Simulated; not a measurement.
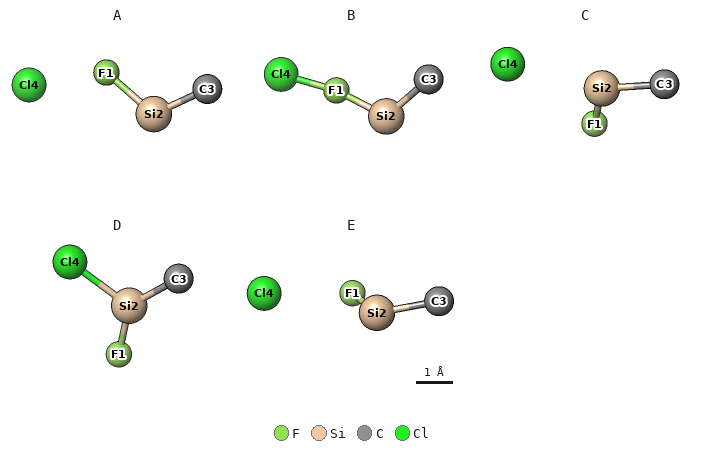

5 geometries from one relaxation of SiCClF, in shuffled order. Style: ball-and-stick. Shown at a tilt.



Computed with RKS PBE-D4/def2-SVP. Settings: force threshold 0.03 eV/Å; at most 250 steps.

**Put them in the order of the run, from the start to the converged end.**

B, A, E, C, D. They are steps 0, 4, 7, 10, 22, at +6.897 eV, +4.110 eV, +3.594 eV, +1.965 eV relative to the last. The energy falls by 6.897 eV in 22 geometry steps. Largest force component: 8.9 eV/Å at the start, 0.0032 eV/Å at the end. F1 moves most after the best rigid fit: 1.69 Å. Largest moves by element: F 1.69 Å, Cl 1.08 Å, Si 0.87 Å, C 0.55 Å. Near-neighbour distances that change, for instance: F1–Cl4 1.620 → 3.079 Å, Si2–Cl4 3.206 → 2.060 Å, Si2–C3 1.719 → 1.801 Å, F1–Si2 1.603 → 1.629 Å. New bonds form, among them: Si2–Cl4 (3.21 → 2.06 Å). Bonds break, among them: F1–Cl4 (1.62 → 3.08 Å). Bond angles that change, for instance: F1–Si2–C3 114.1° → 137.9°.

Timing: the run behind this (4 atoms in its input) took 20 s on 2 threads of Arm Neoverse V2. Command: `dft run in.yaml --threads 2 --pin off --events-out ev --progress --plain --max-ram 4352MiB`. The host was shared, so the time is rough. The program was a development build.
